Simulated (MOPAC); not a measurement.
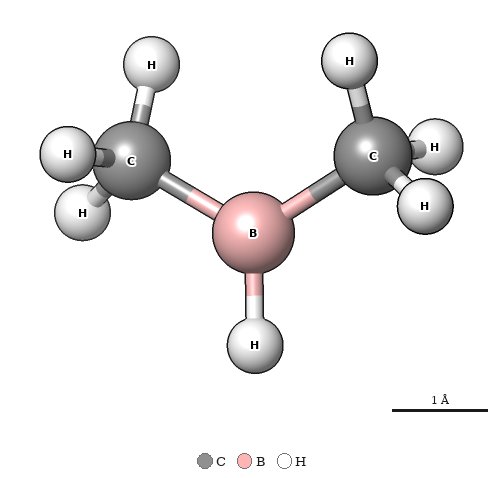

The starting structure (ball-and-stick view, seen at a tilt).

Run report: C₂H₇B (charge +1), geometry relaxation (part 1 of 3)

C₂H₇B, charge +1, multiplicity 2, computed with PM6-D3, unrestricted, dispersion D3 (MOPAC 23.2.5).

The geometry was optimised with PM6-D3.

**The program's output**
```
MOPAC v23.2.5
PM6-D3 CALCULATION RESULTS

 *  PM6-D3     - CORRECT DISPERSION USING D3 METHOD
 *  DOUBLET    - SPIN STATE DEFINED AS A DOUBLET
 *  UHF        - UNRESTRICTED HARTREE-FOCK CALCULATION
 *
 *
 *
 *                 CHARGE ON SYSTEM = +1
 *
 *
 *
 *  THREADS=1  - MULTI-THREADING NOT USED
 *  CYCLES=    - DO A MAXIMUM OF 300 STEPS
 *  GNORM      - EXIT WHEN GRADIENT NORM DROPS BELOW 0.050
 *  AUX        - OUTPUT AUXILIARY INFORMATION
 *  DISP       - PRINT DISPERSION AND HYDROGEN BOND ENERGIES
DOUBLET UHF CYCLES=300 CHARGE=1 GNORM=0.05 DISP PM6-D3 AUX(PRECISION=6) THREADS=1
 C2H7B optimise

   ATOM   CHEMICAL          X               Y               Z
  NUMBER   SYMBOL      (ANGSTROMS)     (ANGSTROMS)     (ANGSTROMS)

     1       C         -0.86976200  *   0.85530600  *  -0.59139200  *
     2       B          0.11537700  *  -0.36162500  *  -0.49212300  *
     3       C          0.81787400  *  -0.68715200  *   0.87242900  *
     4       H         -1.87636300  *   0.45957700  *  -0.41944500  *
     5       H         -0.84712800  *   1.30719400  *  -1.58245800  *
     6       H         -0.67331700  *   1.62073600  *   0.15811500  *
     7       H          0.32804500  *  -1.03308000  *  -1.44392200  *
     8       H          0.96500600  *  -1.75954900  *   0.99717000  *
     9       H          0.27685700  *  -0.29547100  *   1.73260300  *
    10       H          1.80288200  *  -0.20957100  *   0.84116800  *

          CARTESIAN COORDINATES

    NO.       ATOM           X           Y           Z

     1         C         -0.8698      0.8553     -0.5914
     2         B          0.1154     -0.3616     -0.4921
     3         C          0.8179     -0.6872      0.8724
     4         H         -1.8764      0.4596     -0.4194
     5         H         -0.8471      1.3072     -1.5825
     6         H         -0.6733      1.6207      0.1581
     7         H          0.3280     -1.0331     -1.4439
     8         H          0.9650     -1.7595      0.9972
     9         H          0.2769     -0.2955      1.7326
    10         H          1.8029     -0.2096      0.8412

           Empirical Formula: C2 H7 B  =    10 atoms

      MOLECULAR POINT GROUP   :   C2

 DOUBLET STATE CALCULATION

          UHF CALCULATION, NO. OF ALPHA ELECTRONS =    9
                           NO. OF BETA  ELECTRONS =    8

          Geometry optimization using EF

          DIAGONAL MATRIX USED AS START HESSIAN
```

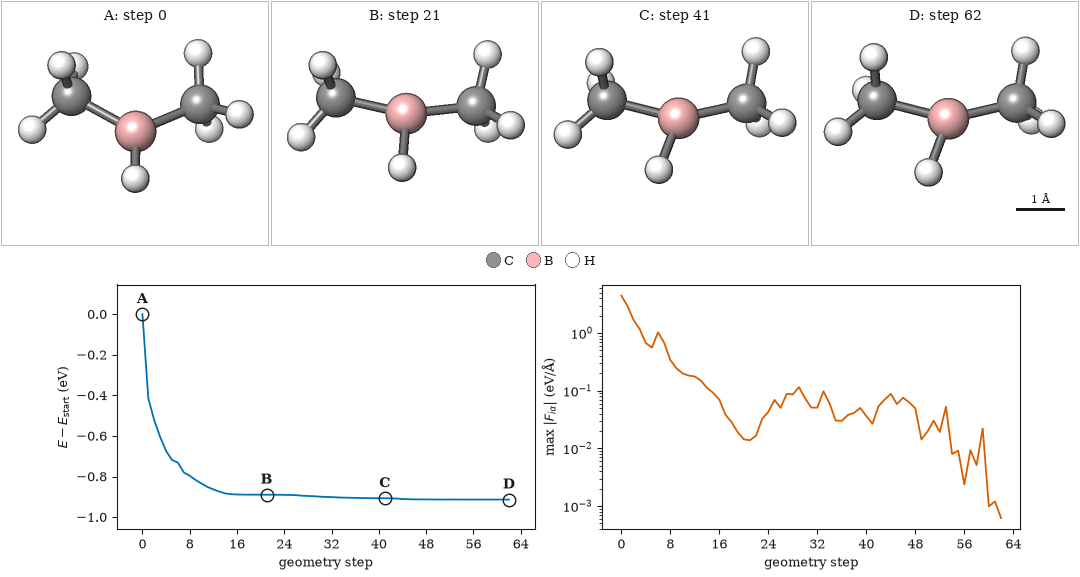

Frames of the relaxation (ball-and-stick view, seen at a tilt) above the curves, on which the letters mark them (steps are counted from 0).

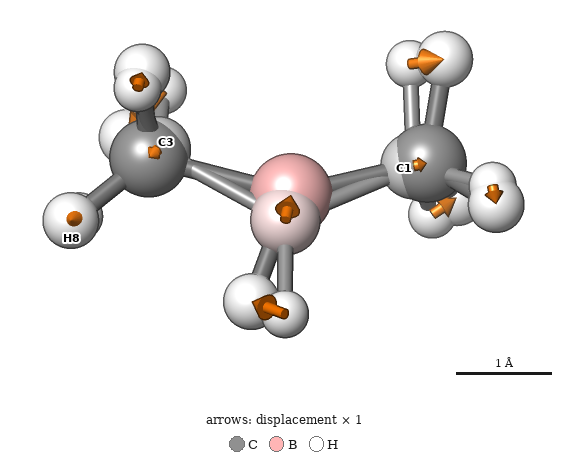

Start (faint) and end (solid) with the displacements as orange arrows, at true length (ball-and-stick view, seen at a tilt). The two geometries are laid on each other by the best rigid fit. The energy falls by 0.914 eV in 62 geometry steps. The largest force component goes from 4.5 to 0.00062 eV/Å. H9 moves most after the best rigid fit: 0.63 Å. By element the largest moves are H 0.63 Å, B 0.36 Å, C 0.15 Å. Among the contacts that change: B2–H7 1.184 → 1.307 Å, C1–B2 1.569 → 1.502 Å, B2–C3 1.569 → 1.547 Å, C1–H5 1.089 → 1.107 Å. Among the angles that change: C3–B2–H7 120.1° → 84.8°, C1–B2–C3 119.8° → 150.2°, B2–C3–H8 111.4° → 124.5°. (Atoms are counted from 1 in the order of the input.)

```
 CYCLE:     1 TIME:   0.008 TIME LEFT:  2.00D  GRAD.:   157.095 HEAT:  232.3800
 CYCLE:     2 TIME:   0.000 TIME LEFT:  2.00D  GRAD.:   106.609 HEAT:  222.7870
 CYCLE:     3 TIME:   0.000 TIME LEFT:  2.00D  GRAD.:    82.358 HEAT:  220.3234
 CYCLE:     4 TIME:   0.008 TIME LEFT:  2.00D  GRAD.:    53.145 HEAT:  218.4236
 CYCLE:     5 TIME:   0.000 TIME LEFT:  2.00D  GRAD.:    32.882 HEAT:  216.8301
 CYCLE:     6 TIME:   0.000 TIME LEFT:  2.00D  GRAD.:    25.992 HEAT:  215.8167
 CYCLE:     7 TIME:   0.000 TIME LEFT:  2.00D  GRAD.:    40.642 HEAT:  215.5057
 CYCLE:     8 TIME:   0.008 TIME LEFT:  2.00D  GRAD.:    28.356 HEAT:  214.3891
 CYCLE:     9 TIME:   0.000 TIME LEFT:  2.00D  GRAD.:    22.078 HEAT:  214.0191
 CYCLE:    10 TIME:   0.000 TIME LEFT:  2.00D  GRAD.:    14.035 HEAT:  213.5354
 CYCLE:    11 TIME:   0.000 TIME LEFT:  2.00D  GRAD.:    10.983 HEAT:  213.1300
 CYCLE:    12 TIME:   0.008 TIME LEFT:  2.00D  GRAD.:    11.442 HEAT:  212.7466
 CYCLE:    13 TIME:   0.000 TIME LEFT:  2.00D  GRAD.:    10.342 HEAT:  212.4654
 CYCLE:    14 TIME:   0.000 TIME LEFT:  2.00D  GRAD.:     8.565 HEAT:  212.2302
 CYCLE:    15 TIME:   0.000 TIME LEFT:  2.00D  GRAD.:     7.097 HEAT:  212.0093
 CYCLE:    16 TIME:   0.000 TIME LEFT:  2.00D  GRAD.:     4.159 HEAT:  211.9189
 CYCLE:    17 TIME:   0.000 TIME LEFT:  2.00D  GRAD.:     3.048 HEAT:  211.8876
 CYCLE:    18 TIME:   0.008 TIME LEFT:  2.00D  GRAD.:     1.991 HEAT:  211.8763
 CYCLE:    19 TIME:   0.000 TIME LEFT:  2.00D  GRAD.:     1.334 HEAT:  211.8707
 CYCLE:    20 TIME:   0.000 TIME LEFT:  2.00D  GRAD.:     0.940 HEAT:  211.8676
 CYCLE:    21 TIME:   0.000 TIME LEFT:  2.00D  GRAD.:     0.853 HEAT:  211.8659
 CYCLE:    22 TIME:   0.000 TIME LEFT:  2.00D  GRAD.:     0.965 HEAT:  211.8635
 CYCLE:    23 TIME:   0.008 TIME LEFT:  2.00D  GRAD.:     1.164 HEAT:  211.8609
 CYCLE:    24 TIME:   0.000 TIME LEFT:  2.00D  GRAD.:     1.831 HEAT:  211.8540
 CYCLE:    25 TIME:   0.000 TIME LEFT:  2.00D  GRAD.:     2.252 HEAT:  211.8470
 CYCLE:    26 TIME:   0.008 TIME LEFT:  2.00D  GRAD.:     4.004 HEAT:  211.8289
 CYCLE:    27 TIME:   0.000 TIME LEFT:  2.00D  GRAD.:     3.308 HEAT:  211.8104
 CYCLE:    28 TIME:   0.000 TIME LEFT:  2.00D  GRAD.:     4.601 HEAT:  211.7512
 CYCLE:    29 TIME:   0.000 TIME LEFT:  2.00D  GRAD.:     3.686 HEAT:  211.7162
 CYCLE:    30 TIME:   0.000 TIME LEFT:  2.00D  GRAD.:     7.082 HEAT:  211.6930
 CYCLE:    31 TIME:   0.008 TIME LEFT:  2.00D  GRAD.:     4.816 HEAT:  211.6443
 CYCLE:    32 TIME:   0.000 TIME LEFT:  2.00D  GRAD.:     2.963 HEAT:  211.6117
 CYCLE:    33 TIME:   0.000 TIME LEFT:  2.00D  GRAD.:     2.808 HEAT:  211.5937
 CYCLE:    34 TIME:   0.008 TIME LEFT:  2.00D  GRAD.:     5.760 HEAT:  211.5539
 CYCLE:    35 TIME:   0.000 TIME LEFT:  2.00D  GRAD.:     3.411 HEAT:  211.5297
 CYCLE:    36 TIME:   0.000 TIME LEFT:  2.00D  GRAD.:     1.805 HEAT:  211.5204
 CYCLE:    37 TIME:   0.000 TIME LEFT:  2.00D  GRAD.:     1.792 HEAT:  211.5013
 CYCLE:    38 TIME:   0.000 TIME LEFT:  2.00D  GRAD.:     2.203 HEAT:  211.4858
 CYCLE:    39 TIME:   0.008 TIME LEFT:  2.00D  GRAD.:     2.211 HEAT:  211.4774
 CYCLE:    40 TIME:   0.000 TIME LEFT:  2.00D  GRAD.:     2.495 HEAT:  211.4698
 CYCLE:    41 TIME:   0.000 TIME LEFT:  2.00D  GRAD.:     1.579 HEAT:  211.4614
 CYCLE:    42 TIME:   0.000 TIME LEFT:  2.00D  GRAD.:     1.300 HEAT:  211.4576
 CYCLE:    43 TIME:   0.008 TIME LEFT:  2.00D  GRAD.:     2.200 HEAT:  211.4463
 CYCLE:    44 TIME:   0.000 TIME LEFT:  2.00D  GRAD.:     2.565 HEAT:  211.4332
 CYCLE:    45 TIME:   0.000 TIME LEFT:  2.00D  GRAD.:     3.677 HEAT:  211.3733
 CYCLE:    46 TIME:   0.000 TIME LEFT:  2.00D  GRAD.:     2.000 HEAT:  211.3517
 CYCLE:    47 TIME:   0.000 TIME LEFT:  2.00D  GRAD.:     4.465 HEAT:  211.3341
 CYCLE:    48 TIME:   0.008 TIME LEFT:  2.00D  GRAD.:     2.885 HEAT:  211.3287
 CYCLE:    49 TIME:   0.000 TIME LEFT:  2.00D  GRAD.:     1.730 HEAT:  211.3273
 CYCLE:    50 TIME:   0.000 TIME LEFT:  2.00D  GRAD.:     0.836 HEAT:  211.3210
 CYCLE:    51 TIME:   0.000 TIME LEFT:  2.00D  GRAD.:     1.168 HEAT:  211.3181
 CYCLE:    52 TIME:   0.000 TIME LEFT:  2.00D  GRAD.:     1.348 HEAT:  211.3153
 CYCLE:    53 TIME:   0.008 TIME LEFT:  2.00D  GRAD.:     0.847 HEAT:  211.3139
 CYCLE:    54 TIME:   0.000 TIME LEFT:  2.00D  GRAD.:     2.797 HEAT:  211.3225
 CYCLE:    55 TIME:   0.000 TIME LEFT:  2.00D  GRAD.:     0.375 HEAT:  211.3120
 CYCLE:    56 TIME:   0.000 TIME LEFT:  2.00D  GRAD.:     0.483 HEAT:  211.3126
 CYCLE:    57 TIME:   0.008 TIME LEFT:  2.00D  GRAD.:     0.132 HEAT:  211.3123
 CYCLE:    58 TIME:   0.000 TIME LEFT:  2.00D  GRAD.:     0.512 HEAT:  211.3126
 CYCLE:    59 TIME:   0.000 TIME LEFT:  2.00D  GRAD.:     0.268 HEAT:  211.3123
 CYCLE:    60 TIME:   0.008 TIME LEFT:  2.00D  GRAD.:     1.311 HEAT:  211.3145
 CYCLE:    61 TIME:   0.000 TIME LEFT:  2.00D  GRAD.:     0.054 HEAT:  211.3121
 CYCLE:    62 TIME:   0.000 TIME LEFT:  2.00D  GRAD.:     0.050 HEAT:  211.3122
 CYCLE:    63 TIME:   0.000 TIME LEFT:  2.00D  GRAD.:     0.032 HEAT:  211.3122

     GRADIENT =  0.03167 IS LESS THAN CUTOFF =  0.05000

 -------------------------------------------------------------------------------
 DOUBLET UHF CYCLES=300 CHARGE=1 GNORM=0.05 DISP PM6-D3 AUX(PRECISION=6) THREADS=1
 C2H7B optimise

     GEOMETRY OPTIMISED USING EIGENVECTOR FOLLOWING (EF).
     SCF FIELD WAS ACHIEVED

                              PM6-D3 CALCULATION

          FINAL HEAT OF FORMATION =        211.31215 KCAL/MOL =     884.13004 KJ/MOL

          TOTAL ENERGY            =      -8901.14399 KCAL/MOL = ELECTRONIC ENERGY + CORE-CORE REPULSION
          ENERGY OF ATOMS         =       9113.28725 KCAL/MOL
                              SUM =        212.14326 KCAL/MOL
          DISPERSION ENERGY       =         -0.83111 KCAL/MOL
                              SUM =        211.31215 KCAL/MOL = FINAL HEAT OF FORMATION

          TOTAL ENERGY            =       -385.99014 EV
          ELECTRONIC ENERGY       =      -1263.06606 EV
          CORE-CORE REPULSION     =        877.07592 EV
          COSMO AREA              =         97.38 SQUARE ANGSTROMS
          COSMO VOLUME            =         78.70 CUBIC ANGSTROMS

          GRADIENT NORM           =          0.03167          =       0.01001 PER ATOM
          IONIZATION POTENTIAL    =         16.174887 EV
          ALPHA SOMO LUMO (EV)    =        -16.175 -5.226
          BETA  SOMO LUMO (EV)    =        -18.135 -7.789
          NO. OF ALPHA ELECTRONS  =          9
          NO. OF BETA  ELECTRONS  =          8
          MOLECULAR WEIGHT        =         41.8873         POINT GROUP:  C1

          MOLECULAR DIMENSIONS (Angstroms)

            Atom       Atom       Distance
            H     8    H     5     4.48146
            H     6    H     7     2.61512
            H    10    H     4     2.35435

          SCF CALCULATIONS        =         72

          WALL-CLOCK TIME         =      0.125 SECONDS
          COMPUTATION TIME        =      0.124 SECONDS

   ATOM   CHEMICAL          X               Y               Z
  NUMBER   SYMBOL      (ANGSTROMS)     (ANGSTROMS)     (ANGSTROMS)

     1       C         -0.91203207  *   0.92417866  *  -0.70061174  *
     2       B         -0.00632795  *  -0.18399017  *  -0.24603255  *
     3       C          0.91616517  *  -0.81002027  *   0.82663868  *
     4       H         -1.97484042  *   0.71191867  *  -0.46730665  *
     5       H         -0.88141544  *   1.12100859  *  -1.78912404  *
     6       H         -0.67249729  *   1.88719933  *  -0.20666243  *
     7       H          0.27840610  *  -1.25248722  *  -0.94374040  *
     8       H          1.42417844  *  -1.78700779  *   0.72308615  *
     9       H          0.27144009  *  -0.91396964  *   1.72727790  *
    10       H          1.73589834  *  -0.07217325  *   0.96887476  *

                             CARTESIAN COORDINATES

   1    C       -0.912032071     0.924178660    -0.700611744
   2    B       -0.006327953    -0.183990166    -0.246032550
   3    C        0.916165169    -0.810020267     0.826638676
   4    H       -1.974840422     0.711918673    -0.467306654
   5    H       -0.881415438     1.121008586    -1.789124045
   6    H       -0.672497287     1.887199335    -0.206662433
   7    H        0.278406101    -1.252487218    -0.943740402
   8    H        1.424178437    -1.787007787     0.723086148
   9    H        0.271440086    -0.913969641     1.727277898
  10    H        1.735898339    -0.072173254     0.968874756

           Empirical Formula: C2 H7 B  =    10 atoms

      MOLECULAR POINT GROUP   :   C1

          ALPHA EIGENVALUES
 -31.10287 -30.18976 -22.33547 -20.51720 -20.23260 -19.03392 -18.96254 -18.38705
 -16.17489  -5.22594  -4.31013  -2.73701  -0.88581  -0.21996  -0.18652   0.40307
   0.46413   0.88224   1.64354

           BETA EIGENVALUES
 -30.80507 -30.12992 -21.17279 -20.09415 -20.07749 -18.92537 -18.61446 -18.13453
  -7.78939  -5.12318  -4.00536  -1.61813  -0.64725  -0.15194  -0.04913   0.42098
   0.50742   0.96109   1.66652

              NET ATOMIC CHARGES AND DIPOLE CONTRIBUTIONS

  ATOM NO.   TYPE          CHARGE      No. of ELECS.   s-Pop       p-Pop
    1          C          -0.698473        4.6985     1.10322     3.59525
    2          B           0.703438        2.2966     1.01811     1.27845
    3          C          -0.650106        4.6501     1.12237     3.52774
    4          H           0.241927        0.7581     0.75807
    5          H           0.238046        0.7620     0.76195
    6          H           0.239787        0.7602     0.76021
    7          H           0.180090        0.8199     0.81991
    8          H           0.244599        0.7554     0.75540
    9          H           0.250622        0.7494     0.74938
   10          H           0.250069        0.7499     0.74993
 DIPOLE           X         Y         Z       TOTAL
 POINT-CHG.     0.407    -1.174    -0.483     1.333
 HYBRID         0.053     0.011     0.152     0.161
 SUM            0.461    -1.163    -0.331     1.294

          ATOMIC ORBITAL ELECTRON POPULATIONS

     Atom    s        px        py        pz
    1  C   1.10322   1.19433   1.17246   1.22846
    2  B   1.01811   0.34958   0.51598   0.41290
    3  C   1.12237   1.18545   1.22952   1.11277
    4  H   0.75807
    5  H   0.76195
    6  H   0.76021
    7  H   0.81991
    8  H   0.75540
    9  H   0.74938
   10  H   0.74993

                    (SZ)    =    0.500000
                    (S**2)  =    0.757814

          ATOMIC ORBITAL SPIN POPULATIONS

    Atom   Total    s     px     py     pz
         Atomic
    1  C  0.0178  0.000 -0.001  0.015  0.003
    2  B  0.1668 -0.028 -0.004  0.050  0.150
    3  C  0.2825  0.027  0.037  0.007  0.211
    4  H -0.0009 -0.001
    5  H  0.0086  0.009
    6  H  0.0178  0.018
    7  H  0.4730  0.473
    8  H  0.0075  0.008
    9  H  0.0144  0.014
   10  H  0.0125  0.013

 *                    *
 * JOB ENDED NORMALLY *
 *                    *

 TOTAL JOB TIME:             0.12 SECONDS

 == MOPAC DONE ==
```

**Trajectory as extended XYZ (Å, eV, eV/Å), 47 of the 63 frames kept, from step=0 to step=62**
```
10
Properties=species:S:1:pos:R:3:forces:R:3 step=0 energy=10.07695
C    -0.8698    0.8553   -0.5914    0.2106  -1.5576  -1.6424
B     0.1154   -0.3616   -0.4921   -0.9833   3.1256   4.4541
C     0.8179   -0.6872    0.8724    0.5915  -0.9994  -1.9851
H    -1.8764    0.4596   -0.4194   -0.3507  -0.0676  -0.0440
H    -0.8471    1.3072   -1.5825   -0.2791   0.5424  -0.2328
H    -0.6733    1.6207    0.1581    0.5375   0.1916   0.2924
H     0.3280   -1.0331   -1.4439    0.3299  -1.0498  -1.4980
H     0.9650   -1.7595    0.9972    0.2065  -0.3470   0.5036
H     0.2769   -0.2955    1.7326   -0.6178   0.1126   0.1076
H     1.8029   -0.2096    0.8412    0.3550   0.0491   0.0446
10
Properties=species:S:1:pos:R:3:forces:R:3 step=1 energy=9.66096
C    -0.8645    0.8211   -0.6467   -0.2485   0.5131   0.7572
B     0.1007   -0.2897   -0.3495   -1.3526   1.0078  -1.9061
C     0.8256   -0.7163    0.8023    1.2378  -0.5632   2.9576
H    -1.8814    0.4589   -0.4225   -0.2604   0.0088  -0.2219
H    -0.8504    1.3212   -1.5898   -0.1233   0.3635  -0.6897
H    -0.6644    1.6249    0.1687   -0.0274  -0.5955  -0.8080
H     0.3333   -1.0566   -1.4955   -0.1535   0.3645   0.4170
H     0.9674   -1.7695    1.0111    0.2264  -0.5309   0.1594
H     0.2668   -0.2952    1.7350    0.3603  -0.4618  -0.6993
H     1.8081   -0.2107    0.8426    0.3412  -0.1064   0.0338
10
Properties=species:S:1:pos:R:3:forces:R:3 step=3 energy=9.47175
C    -0.8914    0.8575   -0.6456    0.2071  -1.1706  -0.8190
B     0.0878   -0.2807   -0.3624   -0.2847   0.6044   0.2200
C     0.8611   -0.7348    0.8545    0.0202  -0.5773  -0.7634
H    -1.8957    0.4512   -0.4431   -0.3096   0.1380  -0.1887
H    -0.8620    1.3387   -1.6321   -0.2038   0.0976  -0.0375
H    -0.6646    1.5958    0.1103    0.1630   0.7026   0.4125
H     0.3300   -1.0421   -1.4712   -0.0905   0.2656   0.3756
H     0.9824   -1.8168    1.0192    0.2352   0.0324   0.1354
H     0.2766   -0.3253    1.6854   -0.2445   0.0101   0.5306
H     1.8253   -0.2198    0.8389    0.5077  -0.1029   0.1345
```
